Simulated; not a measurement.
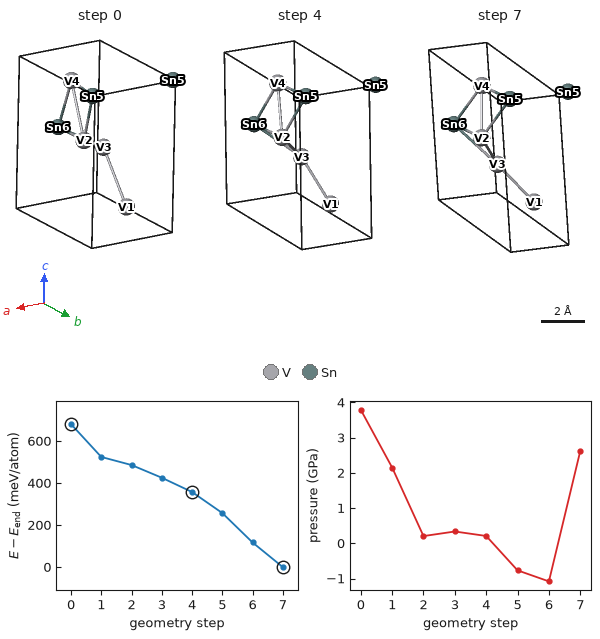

Frames of a relaxation of crystalline V2Sn (a generated structure, set up in P1) (coarse preliminary run), marked on the history of the run. The picture is a ball-and-stick view of the cell of the calculation, reduced to other axes, seen from a free direction. Lengths and directions refer to the drawn axes.

Theory: DFT PBE, scalar-relativistic, plane waves, PAW. (plane-wave cutoff 420 eV; k-point mesh 6 × 6 × 6; occupations gaussian; smearing width 0.2 eV; no spin polarisation; cell and atoms relaxed; force threshold 0.025 eV/Å; at most 60 steps)

> Describe the path.

The run was cut off at its time limit before the relaxation converged, so the last structure is only a point on the way. The energy falls by 681 meV per atom in 7 geometry steps. The largest force component goes from 3.5 to 0.87 eV/Å. Pressure: 3.79 GPa at the start and 2.62 GPa at the end. V3 moves most relative to the cell: 0.85 Å roughly along [3 2 −1]. By element the largest moves are V 0.85 Å, Sn 0.56 Å. The drawn cell changes as follows: a 4.295 → 3.154 Å (−26.6 %), b 4.298 → 4.755 Å (+10.6 %), c 7.606 → 7.463 Å (−1.9 %), α 105.3° → 111.8°, β 91.3° → 83.3°, γ 118.9° → 108.7°; the volume changes by −15.6 %. Some distances before and after: V1–V3 5.038 → 2.717 Å, V3–Sn5 5.085 → 2.924 Å, V1–Sn6 4.879 → 2.941 Å, V2–V3 3.090 → 4.535 Å. New bonds form, among them: V1–Sn6 (4.88 → 2.94 Å), V1–V3 (5.04 → 2.72 Å), V3–Sn5 (5.08 → 2.92 Å). Bonds break, among them: V2–V3 (3.09 → 4.54 Å). The space group stays P1 (No. 1). Cost: 6.8 min on 1 thread of Intel(R) Xeon(R) CPU @ 2.60GHz (Ice Lake), on a shared host, peak memory 0.75 GiB. From step 0 to 4: V3 moves most (0.49 Å), volume −5.0 %, energy −323 meV per atom. From step 4 to 7: V atoms move most (0.38 Å), volume −11.1 %, energy −357 meV per atom.

| step | E − E(0), meV/atom | largest force component, eV/Å | pressure, GPa | volume, Å³/atom |
| --- | --- | --- | --- | --- |
| 0 | 0.00 | 3.5421 | 3.79 | 19.434 |
| 1 | -156.39 | 0.5080 | 2.15 | 19.154 |
| 2 | -194.80 | 0.3552 | 0.21 | 19.343 |
| 3 | -255.23 | 0.2385 | 0.34 | 18.969 |
| 4 | -323.17 | 0.3861 | 0.21 | 18.466 |
| 5 | -423.26 | 0.7449 | -0.77 | 17.966 |
| 6 | -563.23 | 1.1437 | -1.08 | 17.350 |
| 7 | -680.51 | 0.8673 | 2.62 | 16.411 |
